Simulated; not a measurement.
# Bands by layer and vacuum level of the (110) face of zinc-blende AlP (14-atom slab), part 2 of 3

Aim: the bands that angle-resolved photoemission would see on the (110) face of zinc-blende AlP (14-atom slab), and the vacuum level.

DFT, PBEsol, plane-wave PAW, scalar-relativistic; PAW set soft_1.

So far, gap on the k-mesh (eV): step 2 (relaxation) 0.943.

## Step 3: Layer-resolved bands, DOS and potential

This is the main run. States are solved along the surface zone's path and weighed by where they lie along the normal, since photoemission sees the top layers.

File input.yaml:

```yaml
crystal:
  lattice:
    - [3.8629243456, 0.0, 0.0]
    - [0.0, 5.463, 0.0]
    - [0.0, 0.0, 25.8887730369]
  atoms:
    - { symbol: P, position: [0.5, 0.2743598664, 0.7309855251] }
    - { symbol: Al, position: [0.0, 0.0706164109, 0.7064338115] }
    - { symbol: Al, position: [0.5, 0.4915193106, 0.652059211] }
    - { symbol: P, position: [1.0, 0.7430740933, 0.6488523363] }
    - { symbol: Al, position: [0.0, 0.0, 0.574606169] }
    - { symbol: P, position: [0.5, 0.25, 0.574606169] }
    - { symbol: Al, position: [0.5, 0.5, 0.5] }
    - { symbol: P, position: [1.0, 0.75, 0.5] }
    - { symbol: Al, position: [0.0, 0.0, 0.425393831] }
    - { symbol: P, position: [0.5, 0.25, 0.425393831] }
    - { symbol: Al, position: [0.5, 0.4915193106, 0.347940789] }
    - { symbol: P, position: [1.0, 0.7430740933, 0.3511476637] }
    - { symbol: Al, position: [0.0, 0.0706164109, 0.2935661885] }
    - { symbol: P, position: [0.5, 0.2743598664, 0.2690144749] }
kpoints:
  mp_grid: { grid: [8, 6, 1] }
scf:
  occupations: { method: fermi_dirac, width: 0.02 }
  n_extra_bands: 18
hamiltonian:
  xc: pbesol
  pseudopotentials: { kind: paw, paw: { folder: soft_1 }, xc_functional: pbe }
output:
  forces: true
  write_potential: true
  volumetric_format: []
  dos:
    projected: true
    de: 0.05
    e_range: [-30, 12]
    method: { smearing: { sigma: 0.12, scheme: gaussian } }
  eigenstates:
    kpoints:
      - [0.5, 0.0, 0.0]
      - [0.45, 0.0, 0.0]
      - [0.4, 0.0, 0.0]
      - [0.35, 0.0, 0.0]
      - [0.3, 0.0, 0.0]
      - [0.25, 0.0, 0.0]
      # [... 28 more points ...]
      - [0.5, 0.125, 0.0]
      - [0.5, 0.0625, 0.0]
    e_range: [-8.0, 6.0]
    unfold:
      supercell_matrix: [[1, 0, 0], [0, 1, 0], [0, 0, 1]]
      layers:
        axis: 3
        edges: [0.114507, 0.388271, 0.388371, 0.611628, 0.611728, 0.885492]
```

Command:

```sh
$ dft run input.yaml --threads 4 --pin off --max-ram 11264MiB --backend cpu --events-out ev --progress --plain --runs-dir out
```

Numbers of over 12 decimals in the logs are rounded to 6 here.

The log of the run:

```text
[...]
Crystal: 14 atoms, lattice volume = 546.335 Å³
Basis set: ecut = 420 eV, 10705 PW (Γ), exchange–correlation on 54×80×360 points (8 copies of the dense FFT grid, shifted against one another)
Bands: 46, of which v1, the nominal top of the filled ones, is band 28 counted from 1 (27 counted from 0)
Symmetry: 4 space group operations
[...]
k-points: 20 of 48 (time reversal used)
[...]
SCF iter   1: F=—  HF=-8860.876751 eV  |F-HF|=—  |Δ(HF+E_count)|=         —  Δρ=3.44e-2  dr2=1.02e1  ethr=3.10e-3  ⟨swp⟩=9.6  Hψ=5923  notcnv=0  defer=50
[...]
SCF iter  10: F=-8857.517749 eV  HF=-8857.517749 eV  |F-HF|=8.57e-10  |Δ(HF+E_count)|=   6.88e-8  Δρ=1.12e-6  dr2=1.52e-8  ethr=1.79e-10  ⟨swp⟩=25.4  Hψ=10055  notcnv=0
SCF 1 converged in 10 iterations: F = -8857.517749 eV  dr2 = 1.52e-8
[...]
NSCF: frozen V_eff on 36 k-points
[...]
SCF converged after 10 iterations
Free energy (F): -8857.517749 eV
[...]
Internal energy: -8857.517749 eV  (E = F + TS)
E sigma→0 (E₀):  -8857.517749 eV
Fermi energy:    0.331855 eV
[...]
--- Forces (eV/Å), atoms counted from 1 ---
  atom   1  P      0.00000000    -0.00016508     0.00601086
  atom   2  Al     0.00000000    -0.00251783    -0.00407070
  atom   3  Al     0.00000000     0.00069733    -0.00515940
  atom   4  P      0.00000000     0.00220286    -0.00117443
  atom   5  Al     0.00000000    -0.10324067    -0.12231938
  atom   6  P      0.00000000     0.10838375     0.18312646
  atom   7  Al     0.00000000     0.00525968     0.00000000
  atom   8  P      0.00000000    -0.01596034     0.00000000
  atom   9  Al     0.00000000    -0.10324067     0.12231938
  atom  10  P      0.00000000     0.10838375    -0.18312646
  atom  11  Al     0.00000000     0.00069733     0.00515940
  atom  12  P      0.00000000     0.00220286     0.00117443
  atom  13  Al     0.00000000    -0.00251783     0.00407070
  atom  14  P      0.00000000    -0.00016508    -0.00601086
  max |Σ_I F_I| component: 2.01e-5 eV/Å
--- Band table (eV; the first three rows and the last of 20) ---
  k-point 0: bands = [... 24 lower, -0.3550, -0.2660, -0.2517, -0.1402, 1.4891, 1.8809, 2.4018, 2.6165, ... 14 higher]
  k-point 1: bands = [... 24 lower, -0.4846, -0.3935, -0.3499, -0.2490, 1.6464, 2.0271, 2.5875, 2.7564, ... 14 higher]
  k-point 2: bands = [... 24 lower, -0.7345, -0.7148, -0.4292, -0.4286, 2.0545, 2.3771, 2.7465, 2.8359, ... 14 higher]
  k-point 19: bands = [... 24 lower, -1.1365, -1.0248, -0.5470, -0.3828, 1.9961, 2.3370, 3.0666, 3.3773, ... 14 higher]
```

Run time: 32 s. Hardware: 4 threads of Intel Xeon Platinum 8488C (Sapphire Rapids), shared host; peak memory 1.4 GiB; 2.1 min of CPU time.

In the SCF lines HF is the Harris–Foulkes energy and dr2 the Hartree energy of the density residual, in eV; the loop may stop once dr2 is under the threshold and the program's other checks hold. Hψ counts applications of the Hamiltonian.

This step gave:

| Quantity | Value |
| --- | --- |
| free energy | -8857.5177 eV |
| Fermi energy | 0.3319 eV |
| gap on the k-mesh | 0.9438 eV |
| zero of energy | valence-band maximum |
| share of occupied states in no projected shell | 0.009 of the occupied states in the window |
| ionisation potential, upper face | 5.715 eV |
| ionisation potential, lower face | 5.715 eV |

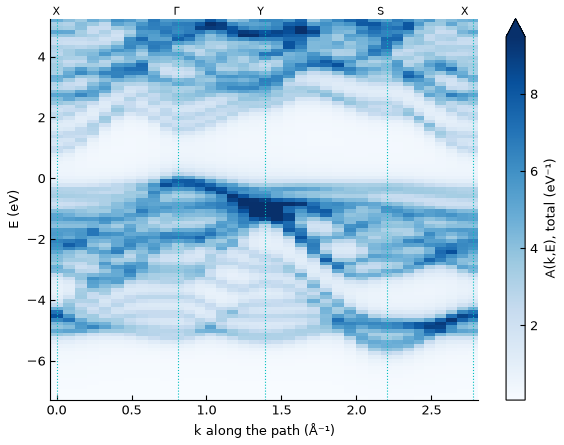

A(k,E), total over k along the path and E. Zero: valence-band maximum.

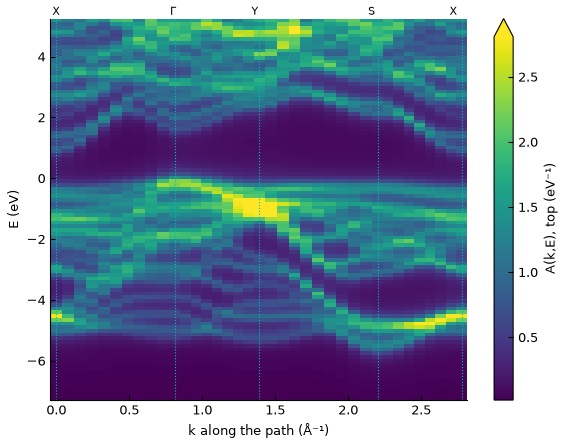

A(k,E), top over k along the path and E. Zero: valence-band maximum.

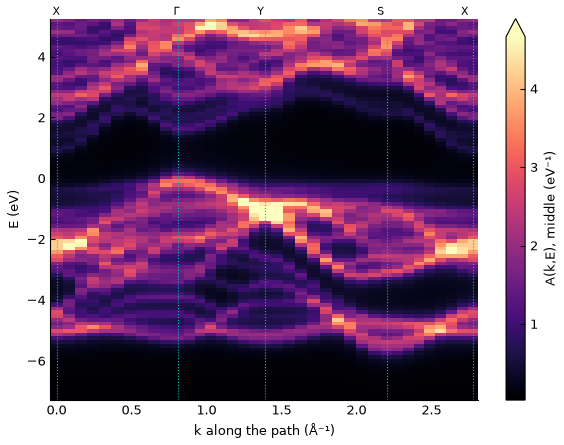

A(k,E), middle over k along the path and E. Zero: valence-band maximum.

Peaks of A(k,E) at the labelled points: for each region the eleven nearest the zero at most, each over 6 % of that point's highest, and the highest may be left out; weight and spread sum the levels within three half widths or 0.3 eV, so near peaks share levels. Peaks of the spectral function, the first 40 of 132 rows:

| point | weight on | E (eV) | A (1/eV) | weight near the peak | rms spread of levels (eV) |
| --- | --- | --- | --- | --- | --- |
| X | total | -2.97 | 4.935 | 3 | 0.165 |
| X | total | -2.63 | 4.315 | 5 | 0.296 |
| X | total | -2.09 | 6.529 | 6 | 0.246 |
| X | total | -1.77 | 5.882 | 5 | 0.255 |
| X | total | -1.27 | 5.287 | 4 | 0.222 |
| X | total | -0.61 | 3.37 | 2 | 0.12 |
| X | total | -0.41 | 3.202 | 2 | 0.12 |
| X | total | 0.95 | 2.589 | 1 | 0 |
| X | total | 1.41 | 2.684 | 1 | 0 |
| X | total | 2.05 | 2.859 | 2 | 0.227 |
| X | total | 2.75 | 5.15 | 3 | 0.125 |
| X | top | -2.99 | 1.791 | 0.884 | 0.093 |
| X | top | -2.03 | 1.172 | 1.116 | 0.233 |
| X | top | -1.75 | 1.688 | 1.364 | 0.25 |
| X | top | -1.29 | 2.006 | 1.479 | 0.206 |
| X | top | -0.61 | 1.439 | 0.873 | 0.12 |
| X | top | -0.41 | 1.305 | 0.873 | 0.12 |
| X | top | 0.95 | 0.956 | 0.374 | 0 |
| X | top | 1.41 | 1.065 | 0.425 | 0 |
| X | top | 2.05 | 0.503 | 0.36 | 0.22 |
| X | top | 2.75 | 1.373 | 0.766 | 0.123 |
| X | top | 3.29 | 1.503 | 0.941 | 0.183 |
| X | middle | -2.61 | 3.057 | 2.825 | 0.235 |
| X | middle | -2.27 | 4.229 | 3.866 | 0.219 |
| X | middle | -2.11 | 4.307 | 3.766 | 0.228 |
| X | middle | -1.15 | 1.441 | 0.682 | 0.102 |
| X | middle | -0.39 | 0.598 | 0.253 | 0.107 |
| X | middle | 0.95 | 0.676 | 0.251 | 0 |
| X | middle | 1.41 | 0.553 | 0.149 | 0 |
| X | middle | 2.05 | 1.852 | 1.279 | 0.225 |
| X | middle | 2.73 | 2.425 | 1.467 | 0.125 |
| X | middle | 3.29 | 2.233 | 1.117 | 0.154 |
| X | middle | 3.65 | 1.142 | 1.482 | 0.285 |
| Γ | total | -3.37 | 3.193 | 2 | 0.148 |
| Γ | total | -3.07 | 3.762 | 3 | 0.205 |
| Γ | total | -2.35 | 3.482 | 3 | 0.184 |
| Γ | total | -1.95 | 6.774 | 5 | 0.218 |
| Γ | total | -0.91 | 5.367 | 4 | 0.186 |
| Γ | total | -0.13 | 8.082 | 5 | 0.122 |
| Γ | total | 1.63 | 2.729 | 2 | 0.196 |

The DOS has structure finer than the step of the table below, so its rows give means over 1 eV, whole bins alone (the curve runs from -13.2 to 4.95 eV). Peaks (eV: height): total -5.0: 13.0, -1.9: 12.9, -1.3: 13.8, 4.6: 12.4; P 3p -5.0: 7.18, -1.9: 8.40, -1.3: 9.85, -0.3: 9.49; Al 3p -9.4: 3.14, -1.9: 3.57, -1.3: 3.32, 3.4: 3.34; P 3s -9.4: 6.95, 3.4: 1.15; Al 3s -9.7: 1.05, -5.0: 4.00, 3.4: 2.73, 4.6: 1.55.

DOS against E, zero at the valence-band maximum; means over each step; values in states/eV/cell:

```
E (eV)    total    P 3p   Al 3p     P 3s    Al 3s
   -12  0.00740  7.5e-5  4.4e-4  0.00381  0.00305
   -11     1.82  0.0533   0.346    0.909    0.509
   -10     6.15   0.176    1.60     3.47    0.874
    -9     6.02   0.105    1.72     3.82    0.348
    -8   8.3e-4  1.1e-5  2.5e-4   5.6e-4   1.6e-5
    -7        0       0       0        0        0
    -6    0.103  0.0533  0.0216  0.00150   0.0259
    -5     7.37    4.02   0.834    0.299     2.17
    -4     4.02    2.20   0.502    0.349    0.930
    -3     6.50    3.93    1.69    0.299    0.522
    -2     9.50    6.20    2.61    0.215    0.387
    -1     10.7    7.91    2.30    0.176    0.195
     0     3.79    3.22   0.350    0.117   0.0275
     1    0.319  0.0375   0.212   0.0377  0.00555
     2     2.77   0.439    1.59    0.250    0.217
     3     7.29    1.33    2.69    0.674     1.48
     4     8.85    1.68    2.91    0.786     1.75
```

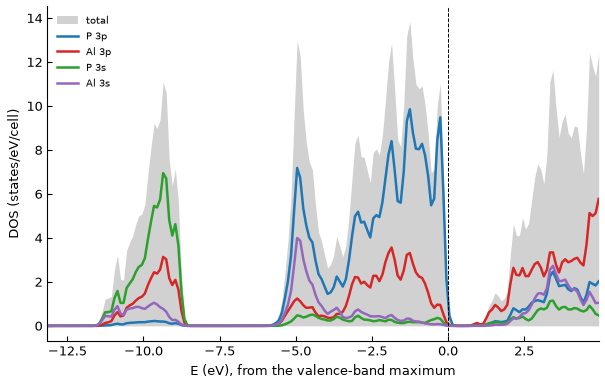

DOS, plotted against E.

This run's widths, added to any smearing of the DOS itself: Gaussian 0.1 eV, Lorentzian 0.05 eV plus 0.05 an eV of depth. Table of intensity by binding energy, zero at the valence-band maximum; values in % of the maximum within 13 eV:

```
binding energy (eV)  21.2 eV  60 eV  250 eV  1486.7 eV  5414.7 eV
                 -1     1.02   1.08    1.11      0.695      0.413
                  0     22.1   21.7    21.7       10.4       4.19
                  1     90.6   90.4    90.1       43.0       17.1
                  2     75.7   71.5    77.2       41.2       18.9
                  3     51.2   50.9    55.2       34.4       19.6
                  4     26.2   27.5    30.3       24.2       17.2
                  5     54.0   49.9    59.6       48.6       33.8
                  6     3.39   3.77    4.34       3.99       3.11
                  7     1.35   2.40    2.72       3.35       3.08
                  8     1.75   5.35    5.86       8.35       8.18
                  9     12.2   48.9    52.2       76.7       76.2
                 10     12.3   35.7    44.6       70.1       70.0
                 11     4.80   12.9    16.6       26.4       26.3
                 12        -   2.45    3.07       4.77       4.73
                 13        -   1.02    1.25       1.88       1.85
```

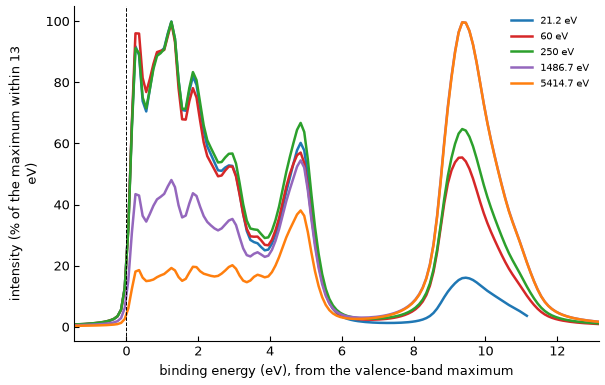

Intensity against binding energy.

Maxima picked by a test of local sharpness, so broad peaks and shoulders can be missing; peaks within 0.45 eV of a curve's cut are left out. Valence peaks, by row:

```csv
photon energy (eV),binding energy (eV),height (% of the maximum within 13 eV),main shell,its share (%)
21.2,9.428,16.1,P 3s,53.22
21.2,4.878,60.32,P 3p,79.19
21.2,2.928,52.96,P 3p,87.8
21.2,1.878,82.24,P 3p,91.22
21.2,1.278,100,P 3p,93.46
21.2,0.2779,94.79,P 3p,97.19
60,9.328,55.58,P 3s,76.77
60,4.828,57.24,P 3p,63.22
60,2.928,52.78,P 3p,70.82
60,1.878,78.31,P 3p,77.65
60,1.278,99.69,P 3p,83.28
60,0.9279,90.53,P 3p,85.96
60,0.2779,100,P 3p,90.29
250,9.378,64.83,P 3s,82.15
250,4.878,66.78,P 3p,64.53
250,2.928,57.02,P 3p,74.2
250,1.878,83.74,P 3p,81.58
250,1.278,100,P 3p,86.16
250,0.2779,94.47,P 3p,91.23
1487,9.378,100,P 3s,91.2
1487,4.878,54.56,Al 3s,46.44
1487,3.628,24.46,P 3p,38.37
1487,2.928,35.43,P 3p,54.47
1487,1.878,44.07,P 3p,70.56
1487,1.278,48.17,P 3p,78.63
1487,0.2779,45.07,P 3p,80.58
5415,9.378,100,P 3s,93.72
5415,4.878,38.11,Al 3s,61.27
5415,3.678,17.08,P 3s,43.86
5415,2.928,20.21,P 3s,39.53
5415,1.878,19.92,P 3p,47.92
5415,1.278,19.35,P 3p,59.75
5415,0.3279,19.08,P 3p,56.03
```

The planar mean, electrostatic potential oscillates, so the rows of the table below give means over windows of 2.5 Å about each position, cut where the curve ends. Its maxima inside the range that stand out by 2 % of the span (Å: eV): 7.8: -0.612, 10.1: 0.605, 11.9: 0.415, 14.0: 0.415, 15.8: 0.605, 18.1: -0.612. Its minima: 7.0: -3.81, 9.1: -4.62, 11.1: -4.18, 12.9: -4.21, 14.8: -4.18, 16.8: -4.62, 18.8: -3.81.

From the valence-band maximum. Planar mean, electrostatic potential against z; means over each step:

| z (Å) | planar mean, electrostatic potential (eV) |
| --- | --- |
| 0.0 | 5.72 |
| 2.5 | 5.71 |
| 5.0 | 5.25 |
| 7.5 | -1.88 |
| 10.0 | -2.78 |
| 12.5 | -2.31 |
| 15.0 | -1.83 |
| 17.5 | -2.85 |
| 20.0 | 2.74 |
| 22.5 | 5.71 |
| 25.0 | 5.72 |

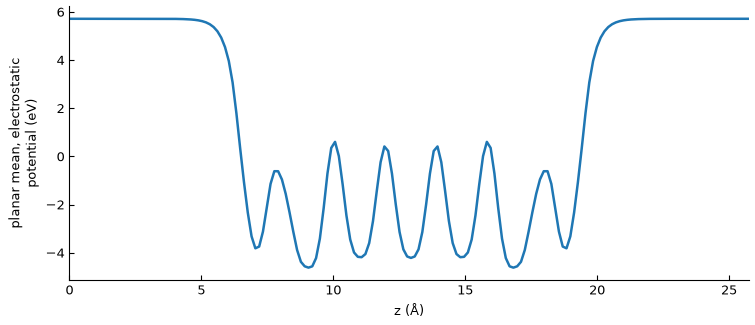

Planar mean, electrostatic potential, plotted against z.

(Part 2 of 3 ends here.)

[Logs are printed without paths, hosts, clocks, repeated set-up lines and the standing remarks that a program may print on its own settings, such as how far it seeks lower states.]

[Hosts, paths, dates, database ids (printed as entryN), source tags and the programs' standing remarks are cut or masked in the printed files.]

[Maps of the electrostatic potential energy from the program leave out the sawtooth potential of an applied field or a dipole correction, so their vacuum need not be flat; work functions include it.]
